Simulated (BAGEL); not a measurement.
# CH3ClGaN (SMILES C#[N+][GaH2-][Cl]): HF/3-21G (density fitting with qzvpp-jkfit)

What is the energy change on altering one bond length of CH3ClGaN at HF/3-21G (density fitting with qzvpp-jkfit)? 

Program for the calculation: BAGEL 1.2.2.

6 further runs of the same task are left out: 5 that didn't finish, 1 set aside as unsound or not needed.

## Step 1: The system as given

CH3ClGaN has 7 atoms, charge 0, and is taken as a singlet. As SMILES, `C#[N+][GaH2-][Cl]`. Geometry: a GFN2-xTB relaxation, a rough one for these elements and not checked as a minimum.

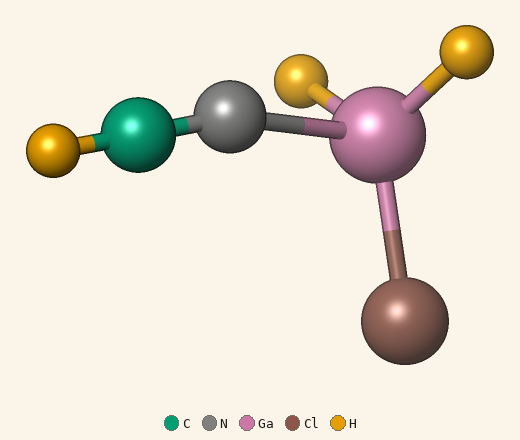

Viewed from a chosen angle; carbon teal, nitrogen grey, gallium pink, chlorine brown, hydrogen amber.

## Step 2: The energy at HF/3-21G (density fitting with qzvpp-jkfit)

Input file job.json:

```json
{ "bagel": [

{
  "title": "molecule",
  "basis": "3-21g",
  "df_basis": "qzvpp-jkfit",
  "angstrom": "true",
  "geometry": [
    { "atom": "C", "xyz": [   -0.382180,   -1.021910,   -1.599270 ] },
    { "atom": "N", "xyz": [    0.131730,   -0.505680,   -0.721770 ] },
    { "atom": "Ga", "xyz": [    0.344300,    0.600600,    1.090150 ] },
    { "atom": "Cl", "xyz": [   -0.894170,    2.225660,    0.719320 ] },
    { "atom": "H", "xyz": [   -0.846010,   -1.508340,   -2.420390 ] },
    { "atom": "H", "xyz": [   -0.227690,   -0.578620,    1.920780 ] },
    { "atom": "H", "xyz": [    1.874010,    0.788290,    1.011180 ] }
  ]
},
{
  "title": "hf"
},
{
  "title": "print",
  "file": "orbitals.molden",
  "orbitals": "true"
}

]}
```

Launch:

```bash
$ BAGEL_NUM_THREADS=1 BAGEL job.json > job.out
```

What it wrote:

```text
* using 1 threads per process

  ===============================================================
  ===============================================================

  *** Geometry ***

  { "atom" : "C", "xyz" : [     -0.722216,     -1.931130,     -3.022182 ] },
  { "atom" : "N", "xyz" : [      0.248934,     -0.955597,     -1.363948 ] },
  { "atom" : "Ga", "xyz" : [      0.650633,      1.134970,      2.060085 ] },
  { "atom" : "Cl", "xyz" : [     -1.689736,      4.205888,      1.359318 ] },
  { "atom" : "H", "xyz" : [     -1.598727,     -2.850350,     -4.573874 ] },
  { "atom" : "H", "xyz" : [     -0.430272,     -1.093433,      3.629748 ] },
  { "atom" : "H", "xyz" : [      3.541366,      1.489652,      1.910853 ] },

  Number of auxiliary basis functions:      600

  Since a DF basis is specified, we compute 2- and 3-index integrals:
    o Being stored without compression. Storage requirement is 0.017 GB

  Number of basis functions:       59
  Number of electrons      :       64

    * METHOD: MOLECULE                             0.40

  *** RHF ***

  === Nuclear Repulsion ===
   313.0800426434

      * DIIS with orbital gradients will be used.

  === RHF iteration (3-21g) ===
      0      -2464.58875004          0.01990172           0.10
      1      -2464.64294118          0.01816448           0.09
      2      -2464.71279490          0.00165549           0.09
      3      -2464.71424204          0.00045244           0.09
      4      -2464.71438775          0.00010145           0.09
      5      -2464.71439571          0.00002178           0.09
      6      -2464.71439599          0.00000722           0.09
      7      -2464.71439604          0.00000389           0.09
      8      -2464.71439606          0.00000216           0.09
      9      -2464.71439606          0.00000090           0.09
     10      -2464.71439606          0.00000017           0.09
     11      -2464.71439606          0.00000006           0.09
     12      -2464.71439606          0.00000002           0.09
     13      -2464.71439606          0.00000000           0.09
    * SCF iteration converged.

    * Permanent dipole moment:
           (    0.163190,     2.063070,     2.003135) a.u.

    * METHOD: HF                                   1.51

    * METHOD: PRINT                                0.01

  ===============================================================
```

It took 2.1 s on 1 thread of Intel Xeon Platinum 8259CL at 2.50GHz (Skylake/Cascade Lake), shared host; peak memory 0.12 GiB.

## Step 3: The distorted shape at the same level

Input file input.json:

```json
{ "bagel": [

{
  "title": "molecule",
  "basis": "3-21g",
  "df_basis": "qzvpp-jkfit",
  "angstrom": true,
  "geometry": [
    { "atom": "C", "xyz": [      -0.637260,      -2.349425,      -3.773539 ] },
    { "atom": "N", "xyz": [      -0.123350,      -1.833195,      -2.896039 ] },
    { "atom": "Ga", "xyz": [       0.344300,       0.600600,       1.090150 ] },
    { "atom": "Cl", "xyz": [      -0.894170,       2.225660,       0.719320 ] },
    { "atom": "H", "xyz": [      -1.101090,      -2.835855,      -4.594659 ] },
    { "atom": "H", "xyz": [      -0.227690,      -0.578620,       1.920780 ] },
    { "atom": "H", "xyz": [       1.874010,       0.788290,       1.011180 ] }
  ]
},

{
  "title": "hf"
},

{
  "title": "print",
  "file": "orbitals.molden",
  "orbitals": true
}

]}
```

Launch:

```bash
$ BAGEL_NUM_THREADS=1 BAGEL input.json > input.out
```

What it wrote:

```text
* using 1 threads per process

  ===============================================================
  ===============================================================

  *** Geometry ***

  { "atom" : "C", "xyz" : [     -1.204247,     -4.439770,     -7.130955 ] },
  { "atom" : "N", "xyz" : [     -0.233098,     -3.464236,     -5.472721 ] },
  { "atom" : "Ga", "xyz" : [      0.650633,      1.134970,      2.060085 ] },
  { "atom" : "Cl", "xyz" : [     -1.689736,      4.205888,      1.359318 ] },
  { "atom" : "H", "xyz" : [     -2.080759,     -5.358989,     -8.682647 ] },
  { "atom" : "H", "xyz" : [     -0.430272,     -1.093433,      3.629748 ] },
  { "atom" : "H", "xyz" : [      3.541366,      1.489652,      1.910853 ] },

  Number of auxiliary basis functions:      600

  Since a DF basis is specified, we compute 2- and 3-index integrals:
    o Being stored without compression. Storage requirement is 0.017 GB

  Number of basis functions:       59
  Number of electrons      :       64

    * METHOD: MOLECULE                             0.61

  *** RHF ***

  === Nuclear Repulsion ===
   253.3048876829

      * DIIS with orbital gradients will be used.

  === RHF iteration (3-21g) ===
      0      -2464.54962340          0.01963113           0.13
      1      -2464.60964116          0.01705603           0.11
      2      -2464.67650342          0.00167615           0.10
      3      -2464.67805137          0.00049537           0.09
      4      -2464.67822231          0.00010890           0.11
      5      -2464.67823235          0.00002569           0.10
      6      -2464.67823275          0.00000544           0.09
      7      -2464.67823277          0.00000086           0.09
      8      -2464.67823277          0.00000023           0.09
      9      -2464.67823277          0.00000012           0.09
     10      -2464.67823277          0.00000006           0.11
     11      -2464.67823277          0.00000002           0.09
     12      -2464.67823277          0.00000001           0.09
    * SCF iteration converged.

    * Permanent dipole moment:
           (   -0.008738,     1.503179,     1.148920) a.u.

    * METHOD: HF                                   1.73

    * METHOD: PRINT                                0.01

  ===============================================================
```

Wall time 2.6 s (1 thread of Intel Xeon Platinum 8259CL at 2.50GHz (Skylake/Cascade Lake), shared host); peak memory 0.12 GiB.

## Step 4: What came out

Level: HF/3-21G (density fitting with qzvpp-jkfit).

| quantity | value |
| --- | --- |
| first shape: total energy | -2464.71440 Eh |
| first shape: dipole moment | 7.32 D |
| first shape: HOMO energy | -10.44 eV |
| first shape: LUMO energy | 2.90 eV |
| first shape: HOMO–LUMO gap | 13.34 eV |
| distorted shape: total energy | -2464.67823 Eh |
| distorted shape: dipole moment | 4.81 D |
| distorted shape: HOMO energy | -11.23 eV |
| distorted shape: LUMO energy | 1.09 eV |
| distorted shape: HOMO–LUMO gap | 12.32 eV |
| energy change with the N2–Ga3 bond stretched from 2.134 to 4.694 Å | 0.984 eV |

With the N2–Ga3 bond stretched from 2.134 to 4.694 Å the energy rises by 0.98 eV (22.7 kcal/mol). The first shape isn't relaxed at this level, so the change isn't measured from a minimum.
